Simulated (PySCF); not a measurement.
C$_{2}$O$_{2}$P$_{5}$Ta (charge +2)

```xyz
10

Ta    0.0000   -0.1093   -0.0553
P     0.0000    1.8749    1.2202
P    -1.8802    0.6298    1.7806
P    -1.8214   -1.2839    1.0159
P     1.8214   -1.2839    1.0159
P     1.8802    0.6298    1.7806
C     1.4554   -0.1221   -1.9034
O     2.2038   -0.1066   -2.7398
C    -1.4554   -0.1221   -1.9034
O    -2.2038   -0.1066   -2.7398
```

Core potentials replace the inner electrons of Ta.

Theory: RKS r2SCAN, Ta def2-SVP with ECP60, P def2-SVP, C def2-SVP, O def2-SVP; non-relativistic Hamiltonian with scalar-relativistic core potentials where named; density fitting in PySCF.

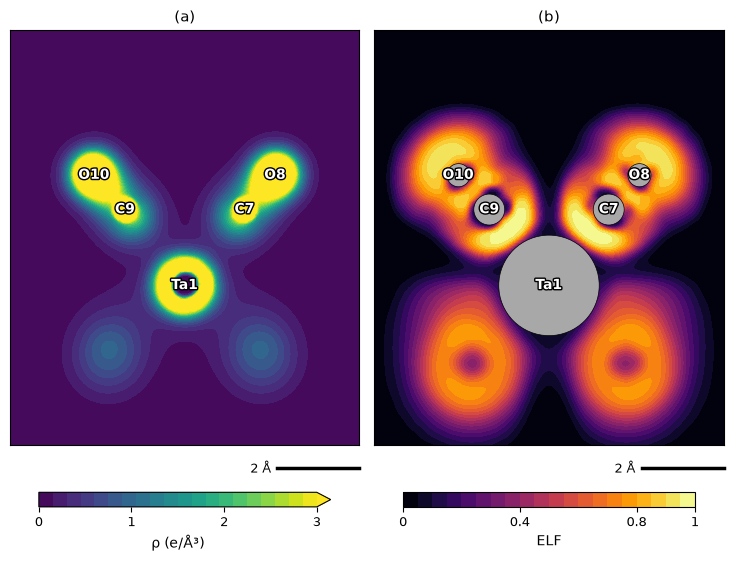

Figure 1. (a) electron density; (b) ELF on the plane of atoms C7, Ta1 and C9. Grey discs cover the atomic cores in the ELF map.

Question: What do the fields say about this system?

Answer:
- Atoms in the plane: Ta, C and O.
- C–O (1.12 Å): the density is about 4.1 e/Å³ at the midpoint; the ELF peaks at about 0.85 between the atoms; a multiple bond.
- C–Ta (2.35 Å): ρ at the midpoint is about 0.43 e/Å³; the ELF peaks at about 1 in the valence shell of C, 0.7 Å from its nucleus, and is about 0.20 at the midpoint.
- The ELF also peaks beside O10 and O8, away from the bonds: lone-pair regions.

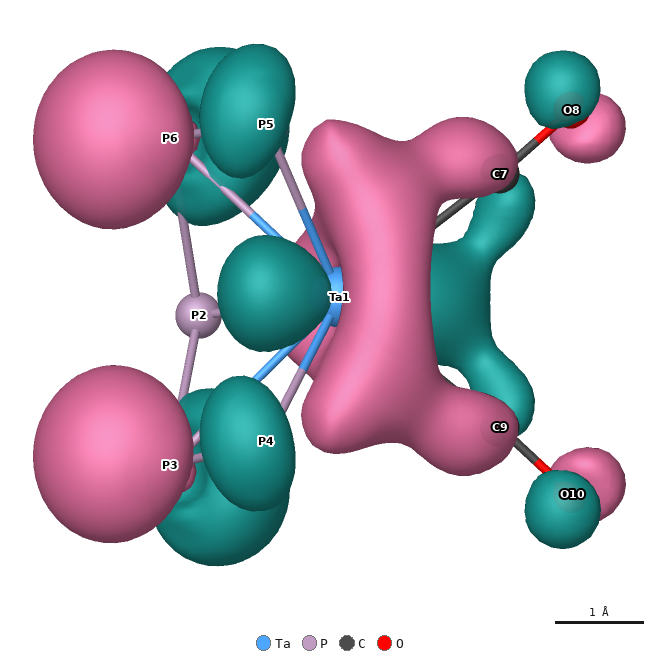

Figure 2. One frontier orbital at ±0.1 Å⁻³ᐟ² (teal and pink are the two phases), seen across its widest extent.

Question: Which orbital is it: HOMO or LUMO?

Answer: The LUMO, at −13.72 eV. By Hirshfeld shares it lies mainly on Ta1 (about 25 %), P3 (about 20 %), P6 (about 20 %), P4 (about 5 %) and P5 (about 5 %).

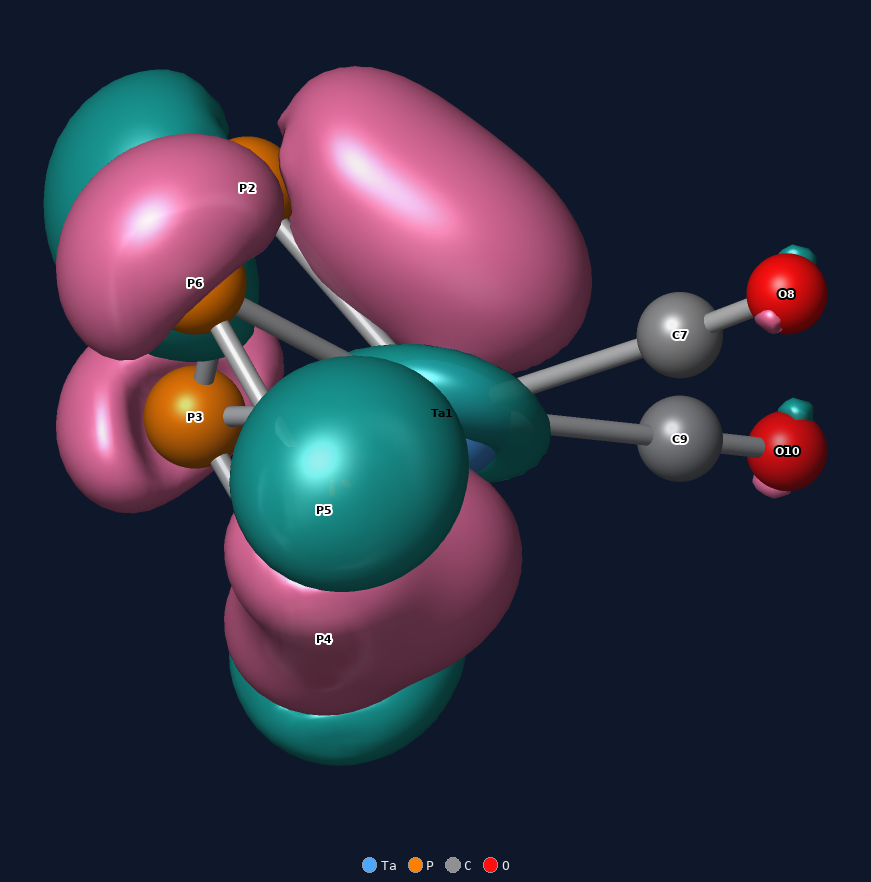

Figure 3. The HOMO−1 at ±0.1 Å⁻³ᐟ² (teal and pink are the two phases), seen from one side.

Question: Describe this orbital and give its energy.

Answer: By Hirshfeld shares it lies mainly on Ta1 (about 30 %), P2 (about 25 %), P4 (about 15 %), P5 (about 15 %), P3 (about 10 %) and P6 (about 10 %). Its energy is −15.90 eV.

A run of the PySCF calculation behind this (10 atoms in its input) took 74 s (wall time) on 4 threads of Arm Neoverse V1. The host was shared, so the time is rough.
